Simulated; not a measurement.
# ReAu2: one candidate structure

Aim: relax ReAu2 from this start, MoSi2 (C11b) type (I4/mmm, No. 139), and see where it ends.

Program: an electronic-structure code. Level of theory: DFT PBE, scalar-relativistic, plane waves, PAW. These are calculated values, not measurements.

## 1. The starting structure

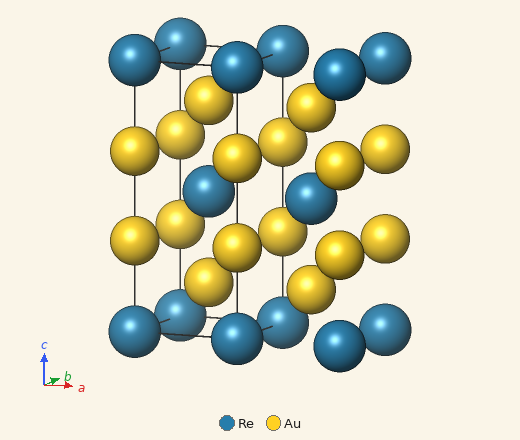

Start, viewed slightly off an axis; rhenium blue, gold amber. 2×1×1 cells are drawn. Atoms on the faces are drawn again on the opposite ones. The cell drawn here is the conventional one.

Structure file:

```cif
data_structure
_symmetry_space_group_name_H-M 'I4/mmm'
_symmetry_Int_Tables_number 139
_cell_length_a 3.4272
_cell_length_b 3.4272
_cell_length_c 8.4072
_cell_angle_alpha 90.000
_cell_angle_beta 90.000
_cell_angle_gamma 90.000
_cell_volume 98.75
loop_
_atom_site_label
_atom_site_type_symbol
_atom_site_symmetry_multiplicity
_atom_site_Wyckoff_symbol
_atom_site_fract_x
_atom_site_fract_y
_atom_site_fract_z
_atom_site_occupancy
Re1 Re 2 a 0.00000 0.00000 0.00000 1
Au1 Au 4 e 0.50000 0.50000 0.16500 1
```

## 2. Quick check of gap, pressure and forces

The input, input.yaml:

```yaml
crystal:
  lattice:
    - [-1.7135767528, 1.7135767528, 4.2036179717]
    - [1.7135767528, -1.7135767528, 4.2036179717]
    - [1.7135767528, 1.7135767528, -4.2036179717]
  atoms:
    - { symbol: Re, position: [0.0, 0.0, 0.0] }
    - { symbol: Au, position: [0.665, 0.665, 0.0] }
    - { symbol: Au, position: [0.335, 0.335, 0.0] }
basis:
  ecutwfc: 420
kpoints:
  mp_grid: { grid: [8, 8, 8] }
hamiltonian:
  xc: pbe
scf:
  occupations: { method: gaussian, width: 0.1 }
  lower_state_search: "off"
output:
  forces: true
  stress: true
  eigenvalues: true
```

Run with:

```bash
$ dft run input.yaml --threads 1 --pin off --max-ram 2560MiB --backend cpu --events-out ev --progress --plain --runs-dir out
```

The program printed (excerpt; [...] marks lines left out):

```text
Warning: RAYON_NUM_THREADS=1 ignored (pool sized by the plan → 1); use --threads N
[...]
Pseudopotentials: kind: paw
Pseudopotential: Re, paw, valence charge 15, recommended cutoff 420 eV (normal), Re.paw
Pseudopotential: Au, paw, valence charge 19, recommended cutoff 420 eV (normal), Au.paw
Functional definition: PBE
[...]
Crystal: 3 atoms, lattice volume = 49.373 Å³
Basis set: ecut = 420 eV, 943 PW (Γ), FFT grids on a1+a3, a2+a3, a3, exchange–correlation on 48×48×72 points (8 copies of the dense FFT grid, shifted against one another)
Bands: 32, of which v1, the nominal top of the filled ones, is band 27 counted from 1 (26 counted from 0)
Symmetry: 16 space group operations
Space group: I4/mmm (ITA 139), of the structure as read, at distance tolerance 3.7e-5 Å
k-points: 59 of 512
[...]
SCF iter   1: F=—  HF=-37164.330614 eV  |F-HF|=—  |Δ(HF+E_count)|=         —  Δρ=7.68e-3  dr2=1.09e-2  ethr=1.77e-3  ⟨swp⟩=5.1  Hψ=6254  notcnv=0
[...]
SCF iter   6: F=-37164.332897 eV  HF=-37164.332897 eV  |F-HF|=2.01e-9  |Δ(HF+E_count)|=   1.62e-8  Δρ=4.34e-6  dr2=7.77e-9  ethr=1.89e-10  ⟨swp⟩=5.7  Hψ=6545  notcnv=0
[...]
SCF converged after 6 iterations
Free energy (F): -37164.332897 eV
[...]
E sigma→0 (E₀):  -37164.323042 eV
Entropy (-TS):   -0.019711 eV (-6.570 meV/atom)
Fermi energy:    21.948917 eV
[...]
--- Forces (eV/Å), atoms counted from 1 ---
  atom   1  Re     0.00000000     0.00000000     0.00000000
  atom   2  Au     0.00000000    -0.00000000     0.12779911
  atom   3  Au     0.00000000     0.00000000    -0.12779911
[...]
--- Stress (GPa, compression-positive) ---
        3.096506       0.000000       0.000000
        0.000000       3.096506      -0.000000
        0.000000       0.000000       6.982828
  P = ⅓ Tr σ = 4.3919 GPa (43.919 kbar)
--- Band table (eV; the first three rows and the last of 59) ---
[...]
```

It took 4 s on 1 thread of Arm Neoverse V1, shared host; peak memory 0.36 GiB.

From the probe: pressure 4.4 GPa, largest force 0.13 eV/Å, gap on this mesh none (metal). With stress or forces this large, a rough relaxation on a coarse mesh goes ahead of the careful one.

## 3. A loose first relaxation

input.yaml, as its differences from that of step 2:

```diff
@@ -22 +22,6 @@
   eigenvalues: true
+relax:
+  adjacent_minimum: "off"
+  f_tol: 0.04
+  max_steps: 70
+  cell: { stress_tol: 0.4 }
```

Run with:

```bash
$ dft run input.yaml --threads 1 --pin off --max-ram 2560MiB --backend cpu --events-out ev --progress --plain --runs-dir out
```

The program printed:

```text
Warning: RAYON_NUM_THREADS=1 ignored (pool sized by the plan → 1); use --threads N
basis.fft_grid_basis auto: the FFT boxes are laid along the combinations [[1, 0, 1], [0, 1, 1], [0, 0, 1]] of the cell's own vectors, 3.427, 3.427 and 4.852 Å long. The dense box has 24×24×36 points. Along the cell's own vectors, as sized, it would have 36×36×36, 2.25 times as many. Of the 16 symmetry operations that the crystal satisfies within crystal.symmetry.tolerance (time reversal apart; of a slab, those that keep its plane) the dense box along the cell's own vectors carries 16, and the one as laid loses 12 of those. basis.fft_grid_basis: typed keeps the cell's own vectors: state it where this run's energies or levels are differenced outside the engine with another run's, or held beside a run that keeps those vectors.
Engine: dft, aarch64-unknown-linux-gnu
[... 4 set-up lines as earlier in the session ...]
  parameter kappa = 0.804
  parameter beta = 0.06672455060314922
  exchange = pbe_x(kappa = kappa, mu = beta*pi^2/3)
  correlation = pbe_c(beta = beta)
Crystal: 3 atoms, lattice volume = 49.373 Å³
Basis set: ecut = 420 eV, 943 PW (Γ), FFT grids on a1+a3, a2+a3, a3, exchange–correlation on 48×48×72 points (8 copies of the dense FFT grid, shifted against one another)
Bands: 32, of which v1, the nominal top of the filled ones, is band 27 counted from 1 (26 counted from 0)
[... 2 set-up lines as earlier in the session ...]
k-points: 59 of 512
Non-local potential: Re, projectors of the file, l = 0: 3, l = 1: 2, l = 2: 2, l = 3: 1
Non-local potential: Au, projectors of the file, l = 0: 3, l = 1: 2, l = 2: 2, l = 3: 1
PAW form: soft (Blöchl's): semilocal exchange-correlation on the pseudo side does not see the compensation charge
PAW one-centre angular grid: Re, 590 points (default); XC on 64 Gauss nodes
PAW one-centre angular grid: Au, 590 points (default); XC on 64 Gauss nodes
Initial density: superposition of atomic densities (neutral atoms: chi_scale 0, normalization atom), corrected by the library's trained network
Initial wavefunctions: pseudopotential atomic-orbital guess
Functional: x = pbe(κ = 0.804, μ = 0.2195149727645171), c = pbe(β = 0.06672455060314922)
SCF iter   1: F=—  HF=-37164.330614 eV  |F-HF|=—  |Δ(HF+E_count)|=         —  Δρ=7.68e-3  dr2=1.09e-2  ethr=1.77e-3  ⟨swp⟩=5.1  Hψ=6254  notcnv=0
preconditioner: auto → Kerker (q_TF=auto, 2.761 Å⁻¹)  [metal: Δε(μ)=0.011 eV  Ē_g=8.214 eV  σ=0.100 eV  W_gap=0.06  n_scr=14 (ndim 8)  ℏωp=28.5 eV  f_vac=0.000  D(μ)=3.93/eV (n_scr^D=36)]
SCF iter   2: F=—  HF=-37164.332554 eV  |F-HF|=—  |Δ(HF+E_count)|=   1.94e-3  Δρ=4.23e-3  dr2=3.21e-3  ethr=2.06e-5  ⟨swp⟩=2.4  Hψ=3117  notcnv=0
SCF iter   3: F=—  HF=-37164.332885 eV  |F-HF|=—  |Δ(HF+E_count)|=   3.31e-4  Δρ=4.44e-4  dr2=5.45e-5  ethr=6.05e-6  ⟨swp⟩=2.1  Hψ=2699  notcnv=0
SCF iter   4: F=—  HF=-37164.332897 eV  |F-HF|=—  |Δ(HF+E_count)|=   1.21e-5  Δρ=8.79e-5  dr2=2.77e-6  ethr=1.03e-7  ⟨swp⟩=1.7  Hψ=2394  notcnv=0
SCF iter   5: F=—  HF=-37164.332897 eV  |F-HF|=—  |Δ(HF+E_count)|=   5.27e-9  Δρ=1.93e-5  dr2=2.21e-7  ethr=5.23e-9  ⟨swp⟩=1.9  Hψ=2772  notcnv=0
SCF iter   6: F=-37164.332897 eV  HF=-37164.332897 eV  |F-HF|=2.01e-9  |Δ(HF+E_count)|=   1.62e-8  Δρ=4.34e-6  dr2=7.77e-9  ethr=1.89e-10  ⟨swp⟩=5.7  Hψ=6545  notcnv=0
SCF 1 converged in 6 iterations: F = -37164.332897 eV  dr2 = 7.77e-9
relax step   1: F+E_penalty+E_count = -37164.33289743 eV  Δ(F+E_penalty+E_count) = +0.000e0 eV  max|allowed force component| = 1.278e-1 eV/Å  Δτ_max = 0.0000 Å  P = +4.392 GPa  Ω = 49.373 Å³  (6 SCF iters, dr2 threshold 1.00e-7 eV, accepted)
[... from here on, the SCF cycles and remarks between the steps are left out ...]
relax step   2: F+E_penalty+E_count = -37164.30364213 eV  Δ(F+E_penalty+E_count) = +2.926e-2 eV  max|allowed force component| = 8.690e-2 eV/Å  Δτ_max = 0.0098 Å  P = -7.788 GPa  Ω = 52.391 Å³  energy of the carried Pulay correction = -1.604e-3 eV  (6 SCF iters, dr2 threshold 3.00e-7 eV, rejected (line search))
relax step   3: F+E_penalty+E_count = -37164.35607289 eV  Δ(F+E_penalty+E_count) = -2.318e-2 eV  max|allowed force component| = 6.543e-2 eV/Å  Δτ_max = 0.0110 Å  P = +0.015 GPa  Ω = 50.268 Å³  energy of the carried Pulay correction = -4.858e-4 eV  (8 SCF iters, accepted)
relax step   4: F+E_penalty+E_count = -37164.36261604 eV  Δ(F+E_penalty+E_count) = -6.543e-3 eV  max|allowed force component| = 1.109e-1 eV/Å  Δτ_max = 0.0045 Å  P = -0.391 GPa  Ω = 50.308 Å³  energy of the carried Pulay correction = -5.072e-4 eV  (6 SCF iters, dr2 threshold 3.00e-7 eV, accepted)
relax step   5: F+E_penalty+E_count = -37164.39838854 eV  Δ(F+E_penalty+E_count) = -3.577e-2 eV  max|allowed force component| = 4.726e-2 eV/Å  Δτ_max = 0.0007 Å  P = -0.468 GPa  Ω = 50.209 Å³  energy of the carried Pulay correction = -4.540e-4 eV  (6 SCF iters, dr2 threshold 3.00e-7 eV, accepted)
relax step   6: F+E_penalty+E_count = -37164.49318472 eV  Δ(F+E_penalty+E_count) = -9.480e-2 eV  max|allowed force component| = 3.147e-1 eV/Å  Δτ_max = 0.0133 Å  P = +1.067 GPa  Ω = 49.711 Å³  energy of the carried Pulay correction = -1.842e-4 eV  (6 SCF iters, dr2 threshold 3.00e-7 eV, accepted)
relax step   7: F+E_penalty+E_count = -37164.60866500 eV  Δ(F+E_penalty+E_count) = -1.155e-1 eV  max|allowed force component| = 3.697e-1 eV/Å  Δτ_max = 0.0100 Å  P = +2.023 GPa  Ω = 49.400 Å³  energy of the carried Pulay correction = -1.497e-5 eV  (6 SCF iters, dr2 threshold 3.00e-7 eV, accepted)
relax step   8: F+E_penalty+E_count = -37164.74675428 eV  Δ(F+E_penalty+E_count) = -1.381e-1 eV  max|allowed force component| = 2.530e-2 eV/Å  Δτ_max = 0.0265 Å  P = +1.764 GPa  Ω = 49.234 Å³  energy of the carried Pulay correction = +7.614e-5 eV  (6 SCF iters, dr2 threshold 3.00e-7 eV, accepted)
relax step   9: F+E_penalty+E_count = -37164.82584561 eV  Δ(F+E_penalty+E_count) = -7.909e-2 eV  max|allowed force component| = 7.907e-2 eV/Å  Δτ_max = 0.0064 Å  P = +0.443 GPa  Ω = 48.977 Å³  energy of the carried Pulay correction = +2.180e-4 eV  (6 SCF iters, dr2 threshold 3.00e-7 eV, accepted)
relax step  10: F+E_penalty+E_count = -37164.82992523 eV  Δ(F+E_penalty+E_count) = -4.080e-3 eV  max|allowed force component| = 8.012e-2 eV/Å  Δτ_max = 0.0096 Å  P = -0.357 GPa  Ω = 48.848 Å³  energy of the carried Pulay correction = +2.891e-4 eV  (5 SCF iters, dr2 threshold 3.00e-7 eV, accepted)
relax step  11: F+E_penalty+E_count = -37164.83163478 eV  Δ(F+E_penalty+E_count) = -1.710e-3 eV  max|allowed force component| = 3.359e-3 eV/Å  Δτ_max = 0.0041 Å  P = +0.011 GPa  Ω = 48.870 Å³  energy of the carried Pulay correction = +2.770e-4 eV  (5 SCF iters, dr2 threshold 3.00e-7 eV, accepted)
relax step  12: F+E_penalty+E_count = -37165.00599498 eV  Δ(F+E_penalty+E_count) = -1.744e-1 eV  max|allowed force component| = 1.048e-2 eV/Å  Δτ_max = 0.0000 Å  P = +4.765 GPa  Ω = 48.870 Å³  stress off target by 1.36e1 GPa  SCF on the basis re-selected at this cell (its energy is not comparable with the rows above)  (7 SCF iters)
relax step  13: F+E_penalty+E_count = -37165.13146738 eV  Δ(F+E_penalty+E_count) = -1.255e-1 eV  max|allowed force component| = 5.899e-1 eV/Å  Δτ_max = 0.0167 Å  P = +2.861 GPa  Ω = 49.068 Å³  energy of the carried Pulay correction = -1.120e-4 eV  (6 SCF iters, dr2 threshold 3.00e-7 eV, accepted)
relax step  14: F+E_penalty+E_count = -37165.25931716 eV  Δ(F+E_penalty+E_count) = -1.278e-1 eV  max|allowed force component| = 2.130e-2 eV/Å  Δτ_max = 0.0304 Å  P = +3.039 GPa  Ω = 49.146 Å³  energy of the carried Pulay correction = -1.579e-4 eV  (6 SCF iters, dr2 threshold 3.00e-7 eV, accepted)
relax step  15: F+E_penalty+E_count = -37165.34449514 eV  Δ(F+E_penalty+E_count) = -8.518e-2 eV  max|allowed force component| = 3.207e-2 eV/Å  Δτ_max = 0.0013 Å  P = +1.887 GPa  Ω = 49.320 Å³  energy of the carried Pulay correction = -2.559e-4 eV  (6 SCF iters, dr2 threshold 3.00e-7 eV, accepted)
relax step  16: F+E_penalty+E_count = -37165.39809437 eV  Δ(F+E_penalty+E_count) = -5.360e-2 eV  max|allowed force component| = 1.586e-3 eV/Å  Δτ_max = 0.0046 Å  P = +1.527 GPa  Ω = 49.368 Å³  energy of the carried Pulay correction = -2.854e-4 eV  (6 SCF iters, dr2 threshold 3.00e-7 eV, accepted)
relax step  17: F+E_penalty+E_count = -37165.39565128 eV  Δ(F+E_penalty+E_count) = +2.443e-3 eV  max|allowed force component| = 4.311e-2 eV/Å  Δτ_max = 0.0091 Å  P = -3.343 GPa  Ω = 50.545 Å³  energy of the carried Pulay correction = -9.239e-4 eV  (7 SCF iters, dr2 threshold 3.00e-7 eV, rejected (line search))
relax step  18: F+E_penalty+E_count = -37165.40422515 eV  Δ(F+E_penalty+E_count) = -6.131e-3 eV  max|allowed force component| = 6.138e-3 eV/Å  Δτ_max = 0.0016 Å  P = +0.764 GPa  Ω = 49.538 Å³  energy of the carried Pulay correction = -3.786e-4 eV  (8 SCF iters, accepted)
relax step  19: F+E_penalty+E_count = -37165.40603339 eV  Δ(F+E_penalty+E_count) = -1.808e-3 eV  max|allowed force component| = 3.501e-3 eV/Å  Δτ_max = 0.0007 Å  P = -0.000 GPa  Ω = 49.703 Å³  energy of the carried Pulay correction = -4.694e-4 eV  (6 SCF iters, dr2 threshold 3.00e-7 eV, accepted)
relax step  20: F+E_penalty+E_count = -37165.42479213 eV  Δ(F+E_penalty+E_count) = -1.876e-2 eV  max|allowed force component| = 7.329e-3 eV/Å  Δτ_max = 0.0000 Å  P = +0.723 GPa  Ω = 49.703 Å³  stress off target by 2.12e0 GPa  SCF on the basis re-selected at this cell (its energy is not comparable with the rows above)  (6 SCF iters)
relax step  21: F+E_penalty+E_count = -37165.43016062 eV  Δ(F+E_penalty+E_count) = -5.368e-3 eV  max|allowed force component| = 1.957e-2 eV/Å  Δτ_max = 0.0025 Å  P = +0.511 GPa  Ω = 49.811 Å³  energy of the carried Pulay correction = -4.769e-5 eV  (6 SCF iters, dr2 threshold 3.00e-7 eV, accepted)
relax step  22: F+E_penalty+E_count = -37165.43141492 eV  Δ(F+E_penalty+E_count) = -1.254e-3 eV  max|allowed force component| = 1.189e-2 eV/Å  Δτ_max = 0.0008 Å  P = -0.250 GPa  Ω = 49.995 Å³  energy of the carried Pulay correction = -1.434e-4 eV  (6 SCF iters, dr2 threshold 3.00e-7 eV, accepted)
relax step  23: F+E_penalty+E_count = -37165.43156372 eV  Δ(F+E_penalty+E_count) = -1.488e-4 eV  max|allowed force component| = 1.188e-2 eV/Å  Δτ_max = 0.0000 Å  P = -0.254 GPa  Ω = 49.995 Å³  stress off target by 4.04e-1 GPa  SCF on the basis re-selected at this cell (its energy is not comparable with the rows above)  (7 SCF iters)
relax step  24: F+E_penalty+E_count = -37165.43175403 eV  Δ(F+E_penalty+E_count) = -1.903e-4 eV  max|allowed force component| = 1.400e-3 eV/Å  Δτ_max = 0.0008 Å  P = -0.094 GPa  Ω = 50.000 Å³  energy of the carried Pulay correction = +9.158e-6 eV  (6 SCF iters, dr2 threshold 3.00e-7 eV, accepted)
relax step  25: F+E_penalty+E_count = -37165.43173360 eV  Δ(F+E_penalty+E_count) = +2.043e-5 eV  max|allowed force component| = 1.410e-3 eV/Å  Δτ_max = 0.0000 Å  P = -0.093 GPa  Ω = 50.000 Å³  stress off target by 3.27e-1 GPa  SCF on the basis re-selected at this cell (its energy is not comparable with the rows above)  (7 SCF iters)
basis re-selected at this cell: Δ(F+E_penalty+E_count) = +2.043e-5 eV, ΔP = +0.000 GPa vs the last step (what re-selecting the basis moved, of the pressure what is left beyond the Pulay correction that the steps carried, after the strain that the cell walked since its last selection, with what the two solves' SCF thresholds leave and, on support functions, any second-order correction that the steps lacked; it is no measure of the basis error at this ecutwfc). The dense FFT grid was sized anew with the basis: this SCF ran on 20×20×48 points, the steps before it on 20×20×45, so part of this shift can come from that change (see relax.cell in the input reference). This SCF's stress stands 3.27e-1 GPa from its target on what of the cell is left free (relax.cell.stress_tol is 4.00e-1 GPa) and its largest allowed force component is 1.41e-3 eV/Å (relax.f_tol is 4.00e-2 eV/Å): within both
SCF converged after 7 iterations
Free energy (F): -37165.431734 eV
Harris-Foulkes:  -37165.431734 eV  (|F-HF|=1.46e-11)
Internal energy: -37165.421267 eV  (E = F + TS)
E sigma→0 (E₀):  -37165.426500 eV
Entropy (-TS):   -0.010466 eV (-3.489 meV/atom)
Fermi energy:    21.422772 eV
--- Per-component energies (eV) ---
  E_band       = -517.027107
  E_kinetic    = 1744.610704
  E_local      = -4287.140660  (includes V_loc(G=0)·N_el)
  E_nonlocal   = 196.516998
  E_hartree    = 1772.687413
  E_xc         = -858.573057
  E_vxc        = -852.941470  (∫ρ·V_xc dr)
  E_paw        = -28070.765681  (= ΣΔE_a)
  E_vpaw       = -863.450280  (= ΣTr[D̂ρ^β])
  E_aug_tail   = 0.002784  (compensation charges beyond the density's cutoff)
  E_ewald      = -7662.759768
  E_smearing   = -0.010466  (= −TS)
  E_closure    = 0.000000  (closes the sum)
  Σ components = -37165.431734   (vs F -37165.431734, Δ=0.00e0)
--- Forces (eV/Å), atoms counted from 1 ---
  atom   1  Re    -0.00000000     0.00000000     0.00000000
  atom   2  Au     0.00000000     0.00000000     0.00140952
  atom   3  Au     0.00000000     0.00000000    -0.00140952
  max |Σ_I F_I| component: 3.45e-31 eV/Å
--- Stress (GPa, compression-positive) ---
        0.023397       0.000000       0.000000
        0.000000       0.023397       0.000000
        0.000000       0.000000      -0.327180
  P = ⅓ Tr σ = -0.0935 GPa (-0.935 kbar)
--- Band table (eV; the first three rows and the last of 59) ---
  k-point 0: bands = ["-84.5272", "-84.5240", "-59.0015", "-36.0066", "-35.9441", "-35.8790", "-35.8790", "-35.8626", "-35.8626", "-20.8855", "-20.5785", "-20.5785", "11.3000", "13.9091", "14.4128", "14.6237", "14.8681", "17.0747", "17.0747", "17.4566", "17.5930", "17.7609", "18.2803", "18.2803", "18.5615", "18.8276", "20.1282", "22.2447", "22.2447", "23.5647", "31.1919", "34.3103"]
[... 3 lines left out ...]
--- Relaxed structure (21 steps of the walk, 19 accepted, 4 SCFs on fresh bases) ---
  F+E_penalty+E_count = -37165.43173360 eV   max|allowed force component| = 1.410e-3 eV/Å   (the final SCF, on the basis selected at the relaxed cell)
  cell:  # Å, volume = 50.0004 Å³
    - [-1.389823257864416, 1.389823257864416, 6.471344020911651]
    - [1.389823257864416, -1.389823257864416, 6.471344020911651]
    - [1.389823257864416, 1.389823257864416, -6.471344020911651]
  atoms:
    - { symbol: Re, position: [-2.3212907590704196e-19, -2.3212907590704157e-19, 3.033716586421984e-34] }
    - { symbol: Au, position: [0.6598460731767944, 0.6598460731767944, -1.317840438111819e-34] }
    - { symbol: Au, position: [0.34015392682320567, 0.34015392682320567, -1.1514478328000288e-34] }
```

Wall time 2 min (1 thread of Arm Neoverse V1, shared host); peak memory 0.38 GiB.

The steps of the relaxation:

| step | E - E(step 1) (eV/cell) | largest force component (eV/Å) | pressure (GPa) | volume (Å³) |
| --- | --- | --- | --- | --- |
| 1 | 0.0000 | 0.1278 | 4.39 | 49.37 |
| 2 | 0.0293 | 0.0869 | -7.79 | 52.39 |
| 3 | -0.0232 | 0.0654 | 0.01 | 50.27 |
| 4 | -0.0297 | 0.1109 | -0.39 | 50.31 |
| 5 | -0.0655 | 0.0473 | -0.47 | 50.21 |
| 6 | -0.1603 | 0.3147 | 1.07 | 49.71 |
| 7 | -0.2758 | 0.3696 | 2.02 | 49.40 |
| 8 | -0.4139 | 0.0253 | 1.76 | 49.23 |
| 9 | -0.4929 | 0.0791 | 0.44 | 48.98 |
| 10 | -0.4970 | 0.0801 | -0.36 | 48.85 |
| 11 | -0.4987 | 0.0034 | 0.01 | 48.87 |
| 12 | -0.6731 | 0.0105 | 4.76 | 48.87 |
| 13 | -0.7986 | 0.5899 | 2.86 | 49.07 |
| 14 | -0.9264 | 0.0213 | 3.04 | 49.15 |
| 15 | -1.0116 | 0.0321 | 1.89 | 49.32 |
| 16 | -1.0652 | 0.0016 | 1.53 | 49.37 |
| 17 | -1.0628 | 0.0431 | -3.34 | 50.55 |
| 18 | -1.0713 | 0.0061 | 0.76 | 49.54 |
| 19 | -1.0731 | 0.0035 | 0.00 | 49.70 |
| 20 | -1.0919 | 0.0073 | 0.72 | 49.70 |
| 21 | -1.0973 | 0.0196 | 0.51 | 49.81 |
| 22 | -1.0985 | 0.0119 | -0.25 | 49.99 |
| 23 | -1.0987 | 0.0119 | -0.25 | 49.99 |
| 24 | -1.0989 | 0.0014 | -0.09 | 50.00 |
| 25 | -1.0988 | 0.0014 | -0.09 | 50.00 |

Step 1 is the start. Steps 12, 20, 23, 25 each repeat the geometry before them on a plane-wave basis chosen anew, so the energy can jump there without any move. Steps 2, 17 were tried and not accepted.

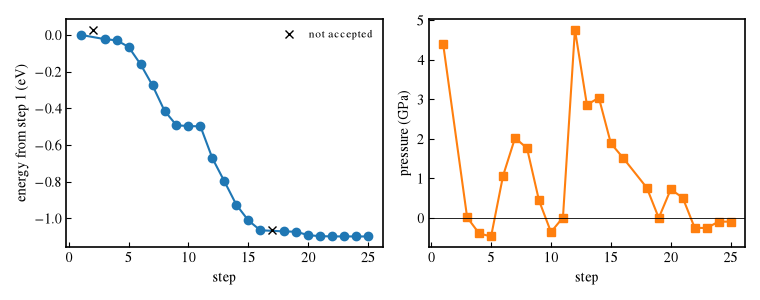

Energy and pressure along the relaxation.

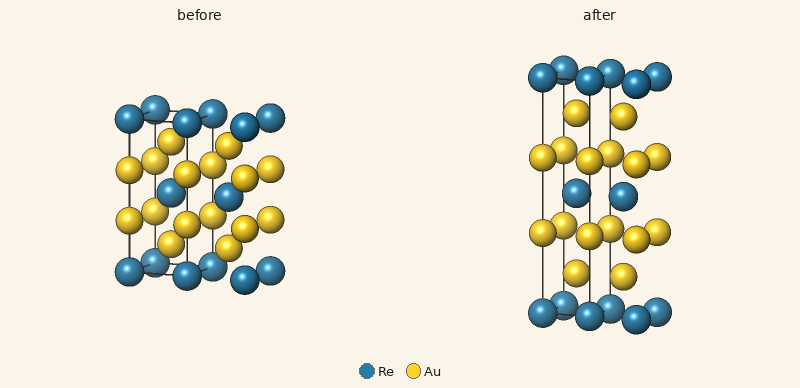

Before and after, at one scale.

Lengths and angles in the start's conventional setting:

|  | before | after | change |
| --- | --- | --- | --- |
| a (Å) | 3.427 | 2.780 | -18.9 % |
| b (Å) | 3.427 | 2.780 | -18.9 % |
| c (Å) | 8.407 | 12.943 | +53.9 % |
| volume (Å³/atom) | 16.46 | 16.67 | +1.3 % |
| shortest distance (Å) | 2.774 | 2.780 | +0.2 % |
| space group (0.01 Å) | I4/mmm | I4/mmm | same |

Forces and stress were held to the start's 16 operations: a distortion of lower symmetry was not tested.

(Continued in part 2 of 2.)
